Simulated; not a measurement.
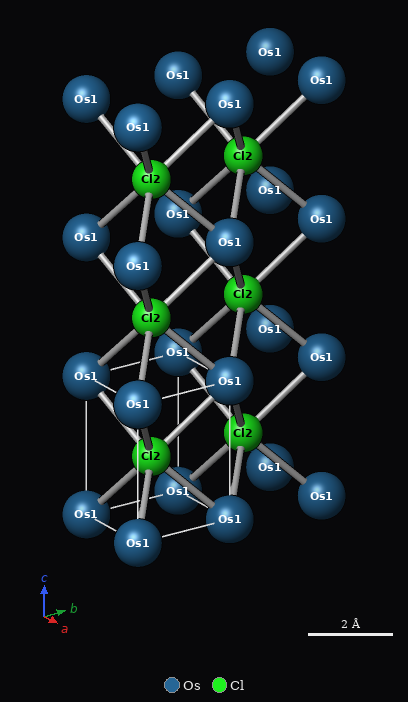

Fig. 1: The structure (ball-and-stick view of the cell of the calculation, repeated 1 × 2 × 3, seen slightly off an axis; atoms are numbered from 1 in the order of the input). Near neighbours in the crystal (not all of them lie inside the picture): Os has 6 Cl at 2.63 Å; Cl has 6 Os at 2.63 Å.

# OsCl: single-point calculation

System: OsCl (P-6m2, 2 atoms in the cell).
Method: DFT PBE, scalar-relativistic, plane waves, PAW, spin-polarised.

The structure was made by swapping elements on the sites of another compound; it need not be a known phase. It belongs to a series of runs on one base structure; here: tungsten carbide type (P-6m2, No. 187). Figures and captions count atoms from 1; the log counts them from 0 in places.

### The program's output
```
Engine: dft, aarch64-unknown-linux-gnu
Pseudopotentials: kind: paw
Pseudopotential: Os, paw, valence charge 16, recommended cutoff 420 eV (normal), Os.paw
Pseudopotential: Cl, paw, valence charge 7, recommended cutoff 420 eV (normal), Cl.paw
Functional definition: PBE
  parameter kappa = 0.804
  parameter beta = 0.06672455060314922
  exchange = pbe_x(kappa = kappa, mu = beta*pi^2/3)
  correlation = pbe_c(beta = beta)
Crystal: 2 atoms, lattice volume = 35.416 Å³
Basis set: ecut = 420 eV, 677 PW (Γ), exchange–correlation on 48×48×48 points (8 copies of the dense FFT grid, shifted against one another)
Bands: 16, of which v1, the nominal top of the filled ones, is band 12 counted from 1 (11 counted from 0)
Symmetry: 12 space group operations
Space group: P-6m2 (ITA 187), of the structure as read, at distance tolerance 3.3e-5 Å
Magnetic group: BNS 187.209 (UNI 1439), of the structure as read, at distance tolerance 3.3e-5 Å
k-points: 28 of 216 (time reversal used)
Non-local potential: Os, projectors of the file, l = 0: 3, l = 1: 2, l = 2: 2, l = 3: 1
Non-local potential: Cl, projectors of the file, l = 0: 2, l = 1: 2, l = 2: 2
PAW form: soft (Blöchl's): semilocal exchange-correlation on the pseudo side does not see the compensation charge
PAW one-centre angular grid: Os, 590 points (default); XC on 64 Gauss nodes
PAW one-centre angular grid: Cl, 110 points (default); XC on 64 Gauss nodes
Initial density: superposition of atomic densities (chi_scale 0.1, normalization cell, long waves kept (reshape's long-wave potential 0.00 eV rms))
Starting moments: Σ|m| = 1 μB on 1 of 2 sites
Initial wavefunctions: pseudopotential atomic-orbital guess
Functional: x = pbe(κ = 0.804, μ = 0.2195149727645171), c = pbe(β = 0.06672455060314922)
SCF iter   1: F=—  HF=-12462.176945 eV  |F-HF|=—  |Δ(HF+E_count)|=         —  Δρ=8.30e-2 (↑5.73e-2 ↓8.30e-2)  dr2=1.21e1  dr2_m=1.56e-1  M=0.604 μB ∫|m|=0.604 μB  β_m=0.30  ethr=3.10e-3  ⟨swp⟩=5.5  Hψ=4316  notcnv=0
preconditioner: auto → none  [metal: Δε(μ)=0.032 eV  Ē_g=9.378 eV  σ=0.100 eV  W_gap=0.18  n_scr=8 (ndim 8)  ℏωp=24.2 eV  f_vac=0.000  D(μ)=3.17/eV (n_scr^D=28)  sad-step TF]
SCF iter   2: F=—  HF=-12460.342557 eV  |F-HF|=—  |Δ(HF+E_count)|=    1.83e0  Δρ=3.37e-2 (↑2.83e-2 ↓3.37e-2)  dr2=2.26e0  dr2_m=5.04e-2  M=0.820 μB ∫|m|=0.820 μB  β_m=0.30  ethr=3.10e-3  ⟨swp⟩=2.7  Hψ=2014  notcnv=0  defer=9
SCF iter   3: F=—  HF=-12459.878802 eV  |F-HF|=—  |Δ(HF+E_count)|=   4.64e-1  Δρ=1.17e-2 (↑1.17e-2 ↓9.38e-3)  dr2=5.13e-2  dr2_m=2.77e-2  M=0.827 μB ∫|m|=0.828 μB  β_m=0.30  ethr=3.10e-3  ⟨swp⟩=2.3  Hψ=1713  notcnv=0  defer=5
SCF iter   4: F=—  HF=-12459.885977 eV  |F-HF|=—  |Δ(HF+E_count)|=   7.18e-3  Δρ=8.58e-3 (↑8.58e-3 ↓7.50e-3)  dr2=4.03e-2  dr2_m=1.48e-2  M=0.824 μB ∫|m|=0.826 μB  β_m=0.30  ethr=2.23e-4  ⟨swp⟩=2.5  Hψ=1827  notcnv=0  defer=5
SCF iter   5: F=—  HF=-12459.881539 eV  |F-HF|=—  |Δ(HF+E_count)|=   4.44e-3  Δρ=5.32e-3 (↑4.47e-3 ↓5.32e-3)  dr2=4.41e-4  dr2_m=7.66e-3  M=0.856 μB ∫|m|=0.858 μB  β_m=1.00  ethr=1.75e-4  ⟨swp⟩=2.1  Hψ=1232  notcnv=0  defer=5
SCF iter   6: F=—  HF=-12459.888344 eV  |F-HF|=—  |Δ(HF+E_count)|=   6.80e-3  Δρ=2.79e-3 (↑2.79e-3 ↓2.75e-3)  dr2=2.91e-4  dr2_m=2.43e-3  M=0.931 μB ∫|m|=0.935 μB  β_m=1.00  ethr=1.92e-6  ⟨swp⟩=2.0  Hψ=1564  notcnv=0  defer=5
SCF iter   7: F=—  HF=-12459.890951 eV  |F-HF|=—  |Δ(HF+E_count)|=   2.61e-3  Δρ=2.25e-3 (↑2.10e-3 ↓2.25e-3)  dr2=2.45e-5  dr2_m=1.53e-3  M=0.995 μB ∫|m|=0.999 μB  β_m=1.00  ethr=1.27e-6  ⟨swp⟩=2.0  Hψ=1557  notcnv=0  defer=5
SCF iter   8: F=—  HF=-12459.892419 eV  |F-HF|=—  |Δ(HF+E_count)|=   1.47e-3  Δρ=1.55e-3 (↑1.47e-3 ↓1.55e-3)  dr2=1.34e-5  dr2_m=7.40e-4  M=1.041 μB ∫|m|=1.046 μB  β_m=1.00  ethr=1.07e-7  ⟨swp⟩=2.7  Hψ=1669  notcnv=0  defer=5
SCF iter   9: F=—  HF=-12459.893193 eV  |F-HF|=—  |Δ(HF+E_count)|=   7.74e-4  Δρ=1.06e-3 (↑1.06e-3 ↓9.34e-4)  dr2=1.92e-5  dr2_m=3.21e-4  M=1.071 μB ∫|m|=1.078 μB  β_m=1.00  ethr=5.81e-8  ⟨swp⟩=2.3  Hψ=1676  notcnv=0  defer=5
SCF iter  10: F=—  HF=-12459.893618 eV  |F-HF|=—  |Δ(HF+E_count)|=   4.25e-4  Δρ=7.34e-4 (↑7.34e-4 ↓5.74e-4)  dr2=3.02e-5  dr2_m=1.34e-4  M=1.091 μB ∫|m|=1.098 μB  β_m=0.30  ethr=5.81e-8  ⟨swp⟩=2.0  Hψ=1597  notcnv=0  defer=5
Mixer restart at iter 10: flushing history
spin-set hold released at iteration 10 (site moments contracting): the magnetisation degrees of freedom join the quasi-Newton model from the next iteration; the mixer history was flushed
SCF iter  11: F=—  HF=-12459.893824 eV  |F-HF|=—  |Δ(HF+E_count)|=   2.06e-4  Δρ=6.15e-4 (↑6.15e-4 ↓6.01e-4)  dr2=6.03e-6  dr2_m=1.18e-4  M=1.096 μB ∫|m|=1.103 μB  β_m=0.65  ethr=5.81e-8  ⟨swp⟩=2.2  Hψ=1388  notcnv=0  defer=5
SCF iter  12: F=—  HF=-12459.894226 eV  |F-HF|=—  |Δ(HF+E_count)|=   4.02e-4  Δρ=7.53e-4 (↑7.53e-4 ↓2.88e-4)  dr2=3.65e-4  dr2_m=5.82e-5  M=1.114 μB ∫|m|=1.122 μB  β_m=0.52  ethr=2.62e-8  ⟨swp⟩=2.8  Hψ=1762  notcnv=0  defer=5
SCF iter  13: F=—  HF=-12459.894180 eV  |F-HF|=—  |Δ(HF+E_count)|=   4.65e-5  Δρ=3.16e-4 (↑2.52e-4 ↓3.16e-4)  dr2=5.77e-6  dr2_m=2.58e-5  M=1.123 μB ∫|m|=1.131 μB  β_m=0.76  ethr=2.62e-8  ⟨swp⟩=2.9  Hψ=1772  notcnv=0  defer=5
SCF iter  14: F=—  HF=-12459.894219 eV  |F-HF|=—  |Δ(HF+E_count)|=   3.96e-5  Δρ=1.03e-4 (↑8.61e-5 ↓1.03e-4)  dr2=6.44e-6  dr2_m=1.34e-6  M=1.133 μB ∫|m|=1.141 μB  β_m=0.67  ethr=2.51e-8  ⟨swp⟩=2.0  Hψ=1608  notcnv=0  defer=5
SCF iter  15: F=—  HF=-12459.894220 eV  |F-HF|=—  |Δ(HF+E_count)|=   2.28e-7  Δρ=3.53e-5 (↑2.27e-5 ↓3.53e-5)  dr2=3.96e-8  dr2_m=2.64e-7  M=1.136 μB ∫|m|=1.143 μB  β_m=0.83  ethr=4.35e-10  ⟨swp⟩=3.8  Hψ=3895  notcnv=0
iter 16 did not close the SCF: its close was put off for a magnetic moment that had not settled (scf_convergence_deferred on its scf_iter line)
SCF iter  16: F=-12459.894220 eV  HF=-12459.894220 eV  |F-HF|=4.34e-8  |Δ(HF+E_count)|=   4.44e-7  Δρ=1.64e-5 (↑1.04e-5 ↓1.64e-5)  dr2=1.83e-8  dr2_m=5.47e-8  M=1.136 μB ∫|m|=1.144 μB  β_m=0.92  ethr=1.72e-10  ⟨swp⟩=4.7  Hψ=3498  notcnv=0
iter 17 did not close the SCF: its close was put off for a magnetic moment that had not settled (scf_convergence_deferred on its scf_iter line)
SCF iter  17: F=-12459.894220 eV  HF=-12459.894220 eV  |F-HF|=2.10e-8  |Δ(HF+E_count)|=   1.07e-7  Δρ=5.02e-6 (↑5.02e-6 ↓4.99e-6)  dr2=2.92e-8  dr2_m=2.15e-9  M=1.137 μB ∫|m|=1.145 μB  β_m=0.75  ethr=7.94e-11  ⟨swp⟩=2.1  Hψ=3074  notcnv=0
SCF iter  18: F=-12459.894220 eV  HF=-12459.894220 eV  |F-HF|=1.49e-10  |Δ(HF+E_count)|=   8.31e-9  Δρ=6.81e-7 (↑6.81e-7 ↓6.63e-7)  dr2=8.65e-12  dr2_m=1.44e-10  M=1.137 μB ∫|m|=1.145 μB  ethr=7.94e-11  ⟨swp⟩=2.0  Hψ=2678  notcnv=0
SCF 1 converged in 18 iterations: F = -12459.894220 eV  dr2 = 8.65e-12
  greatest PAW one-centre occupation: 1.000 electrons in one spin orbital (limit 2), on the Os atom at site 0 (counted from 0), in its partial waves of l = 0
```

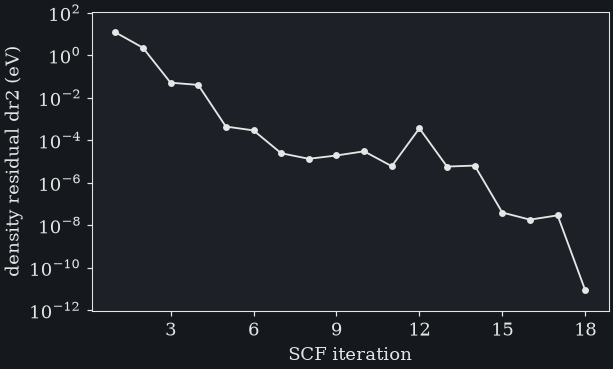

Fig. 2: Convergence of the self-consistent field: density residual dr2 against the SCF iteration. The residual comes down, with one marked jump up, by a factor of about 60, at step 12.

```
SCF converged after 18 iterations
Magnetization: 1.1370 μB (12.0685 up, 10.9315 down)
Absolute magnetization: 1.1449 μB (∫|ρ↑−ρ↓|, with the PAW one-centre terms)
Spin contamination: 0.0081 ħ² per cell (⟨S²⟩ above its minimum at these occupations)
Per-site moments (μB) at R_I (Å): [(0.9274417553022785, 1.0830279979825201), (0.05546017517017217, 1.0830279979825201)]
Free energy (F): -12459.894220 eV
Harris-Foulkes:  -12459.894220 eV  (|F-HF|=1.49e-10)
Internal energy: -12459.882702 eV  (E = F + TS)
E sigma→0 (E₀):  -12459.888461 eV
Entropy (-TS):   -0.011518 eV (-5.759 meV/atom)
Fermi energy:    14.330150 eV
--- Per-component energies (eV) ---
  E_band       = -198.911425
  E_kinetic    = 728.444872
  E_local      = -1478.583819  (includes V_loc(G=0)·N_el)
  E_nonlocal   = 25.764959
  E_hartree    = 567.729916
  E_xc         = -371.795792
  E_vxc        = -403.297168  (∫ρ·V_xc dr)
  E_paw        = -9670.993600  (= ΣΔE_a)
  E_vpaw       = -206.700051  (= ΣTr[D̂ρ^β])
  E_aug_tail   = 0.000030  (compensation charges beyond the density's cutoff)
  E_ewald      = -2260.449268
  E_smearing   = -0.011518  (= −TS)
  E_closure    = 0.000000  (closes the sum)
  Σ components = -12459.894220   (vs F -12459.894220, Δ=0.00e0)
--- Forces (eV/Å), atoms counted from 1 ---
  atom   1  Os     0.00000000    -0.00000000     0.00000000
  atom   2  Cl    -0.00000000    -0.00000000     0.00000000
  max |Σ_I F_I| component: 1.11e-16 eV/Å
--- Stress (GPa, compression-positive) ---
       -9.399179       0.000000       0.000000
       -0.000000      -9.399179       0.000000
        0.000000       0.000000      -0.786668
  P = ⅓ Tr σ = -6.5283 GPa (-65.283 kbar)
--- Band table (eV; the first three rows and the last of 56) ---
  k-point 0 ↑: bands = ["-71.5127", "-31.0897", "-31.0446", "-31.0446", "-4.4737", "8.4201", "8.4201", "8.8284", "10.3306", "12.8326", "13.3516", "13.3516", "13.9393", "13.9393", "21.4896", "21.6940"]
  k-point 1 ↑: bands = ["-71.5124", "-31.1037", "-31.0435", "-31.0435", "-4.3051", "7.3086", "8.5100", "8.5100", "11.3223", "12.6250", "12.6250", "13.9209", "14.3142", "14.3142", "21.9129", "22.0357"]
  k-point 2 ↑: bands = ["-71.5118", "-31.1316", "-31.0412", "-31.0412", "-3.9331", "5.5843", "8.6748", "8.6748", "12.0789", "12.0789", "12.6462", "14.0185", "14.0185", "15.8569", "20.7644", "23.5275"]
  k-point 27 ↓: bands = ["-71.0109", "-30.5159", "-30.4308", "-30.4275", "-3.3126", "6.5363", "6.5692", "7.7332", "12.9837", "14.1926", "14.8619", "15.6894", "15.7107", "16.4138", "17.7690", "21.5846"]
--- Löwdin populations: 2 sites ---
  site symbol       q [e]    m [muB]
     0     Os     15.7483     1.0793
     1     Cl      7.0102     0.0645
  spilling = 0.010498 (of n_electrons = 23.000000)
```

### File populations.tsv
```
# site	symbol	l	j	q_up	q_dn
# orbitals = lowdin
# n_electrons = 23.000000
# spilling = 0.010498
0	Os	0_5S	-	0.998754	0.998683
0	Os	0_6S	-	0.326430	0.312712
0	Os	1_5P	-	2.999335	2.999249
0	Os	2_5D	-	4.089309	3.023837
1	Cl	0_3S	-	0.975901	0.968411
1	Cl	1_3P	-	2.561470	2.504459
```

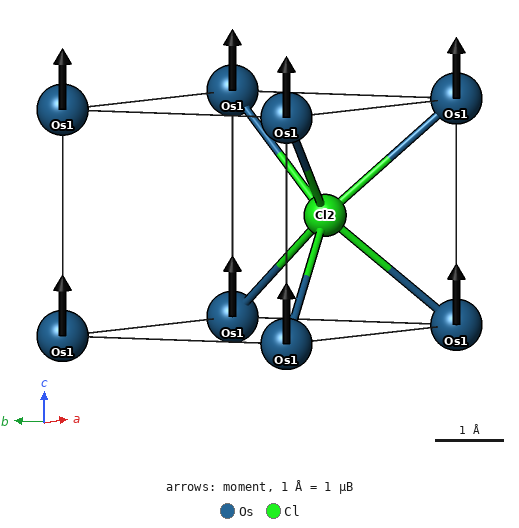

Fig. 3: Magnetic moments of the sites as black arrows (ball-and-stick view of the cell of the calculation, seen at an oblique angle; atoms are numbered from 1 in the order of the input); small moments hardly show. The run is collinear, so the axis drawn is arbitrary. Site moments: Os1 (0.93 μB); Cl2 (0.06 μB). They are counted near the atoms and needn't add up to the moment of the cell.

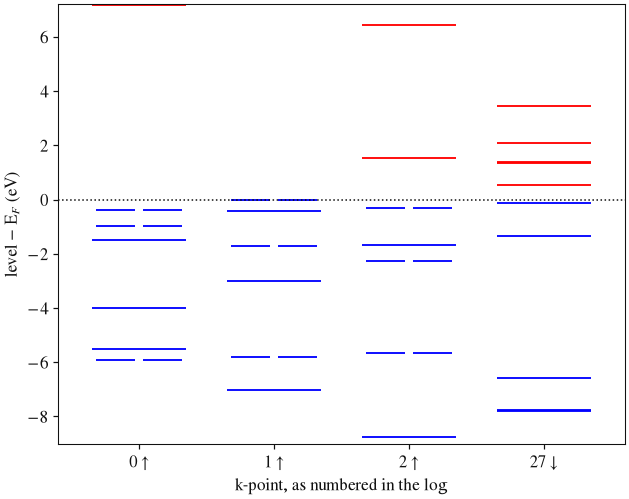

Fig. 4: Kohn–Sham levels near the Fermi level (dotted) at the few k-points that the log prints; levels within 0.02 eV of each other stand side by side. The system is metallic on the full mesh.

This output came from the following input.

### Input
```yaml
crystal:
  lattice:
    - [3.474057548, 0.0, 0.0]
    - [-1.737028774, 3.0086220908, 0.0]
    - [0.0, 0.0, 3.388417148]
  atoms:
    - { symbol: Os, position: [0.0, 0.0, 0.0], spin: 1.0 }
    - { symbol: Cl, position: [0.6666666667, 0.3333333333, 0.5] }
basis:
  ecutwfc: 420
kpoints:
  mp_grid: { grid: [6, 6, 6] }
hamiltonian:
  xc: pbe
scf:
  occupations: { method: gaussian, width: 0.1 }
  lower_state_search: "off"
output:
  forces: true
  stress: true
  eigenvalues: true
  populations: true
magnetization:
  spin_polarized: true
```

Command:
```bash
dft run input.yaml --threads 1 --pin off --max-ram 2560MiB --backend cpu --events-out ev --progress --plain --runs-dir out
```

### Results in brief

| quantity | value |
| --- | --- |
| outcome | converged |
| space group (tolerance 0.01 Å) | P-6m2 (187) |
| electrons treated | 23 |
| free energy | −12459.8942 eV |
| Fermi energy | 14.330 eV |
| gap on the k-point mesh | none (metallic) |
| net moment of the cell | 1.14 μB |
| integrated absolute moment | 1.14 μB |
| pressure | −6.53 GPa |
| largest force (length of the vector) | under 0.001 eV/Å |
| hardware | 1 thread of Arm Neoverse V1, 24 GiB of memory available, shared host |
| wall time | 7 s |
| peak memory | 0.29 GiB |

Spin–orbit coupling is left out, which matters for Os.
